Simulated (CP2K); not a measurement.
Acetone has these distinct C atoms: C1 (bonded to C and 3 H) and C2 (bonded to 2 C and O).

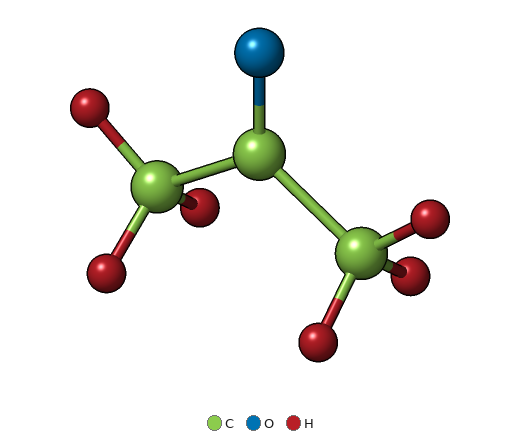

The molecule (carbon green, oxygen blue, hydrogen red).

```xyz
10

C    -1.2756   -0.1200   -0.2189
C    -0.0326    0.0093    0.6404
C     1.2932    0.1105   -0.0890
O    -0.0984    0.0370    1.8651
H    -1.2055   -1.0045   -0.8696
H    -1.3664    0.7512   -0.8857
H    -2.1665   -0.1940    0.4127
H     2.1145    0.1867    0.6304
H     1.4430   -0.7670   -0.7359
H     1.2943    0.9908   -0.7496
```

Their partial C K spectra (CP2K XAS_TDP, all-electron GAPW, PBEh(45%), aug-cc-pVDZ, TDA, GW2X-corrected core level, no relativity) are given in random order, each times the number of alike atoms.

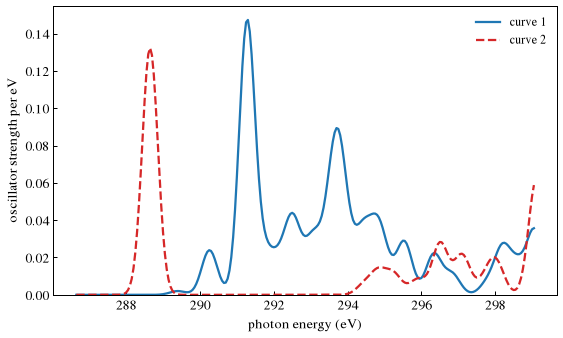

Gaussian full width 0.5 eV, oscillator strength per eV, alike atoms added, rows of zeros left out.

Q: Which curve belongs to which atom?

Curve 1: C1 (bonded to C and 3 H), leading line at 291.25 eV (f = 0.021 an atom), ionisation energy 292.56 eV, term value 1.31 eV. Curve 2: C2 (bonded to 2 C and O), leading line at 288.65 eV (f = 0.070 an atom), ionisation energy 295.31 eV, term value 6.66 eV. The leading line of an atom is its first one with 35 % of the strongest within 2.5 eV of its lowest line over the strength cut. A line lies at the core ionisation energy, which rises as an atom loses charge to its neighbours or to a π system, less the term value, which is large for a low π* or σ* orbital with weight on that atom.

Run time: 15 s on 4 threads of Arm Neoverse V1, shared host (CP2K, core-level spectrum, PBEh(45%), all-electron, C3H6O, 10 atoms, basis aug-cc-pVDZ).

[Banner, clock and machine lines of the logs are left out without a mark of their own.]

[Logs are printed without paths, hosts, clocks, repeated set-up lines and the standing remarks that a program may print on its own settings, such as how far it seeks lower states.]

[Hosts, paths, dates, database ids (printed as entryN), source tags and the programs' standing remarks are cut or masked in the printed files.]
